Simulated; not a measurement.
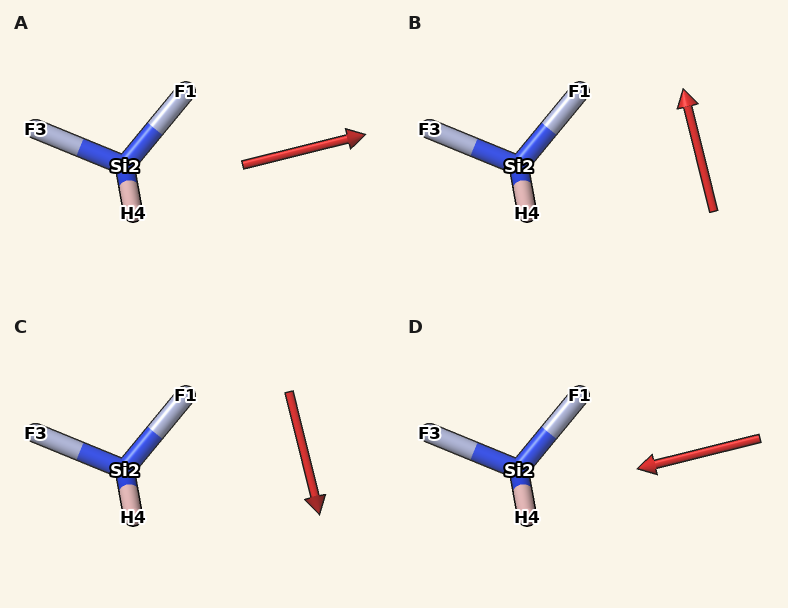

The same molecule four times, each with an arrow. State: neutral, doublet. Computed geometry: PBE0-D4/def2-TZVP optimisation. No frequency run is at hand to confirm it as a minimum. Properties computed with UKS PBE0-D4/def2-TZVP.

Question: Which arrow points along the dipole moment, from the negative to the positive end?

Answer: C. The dipole moment is 1.38 D; it points from the side of F1, F3 to the side of H4 (the outermost atoms at the two ends).

Run time: the PBE0-D4/def2-TZVP relaxation behind this (4 atoms in its input) needed 11 s of wall time on 2 threads of Arm Neoverse V1. The host was shared with other jobs. The program was a development build.
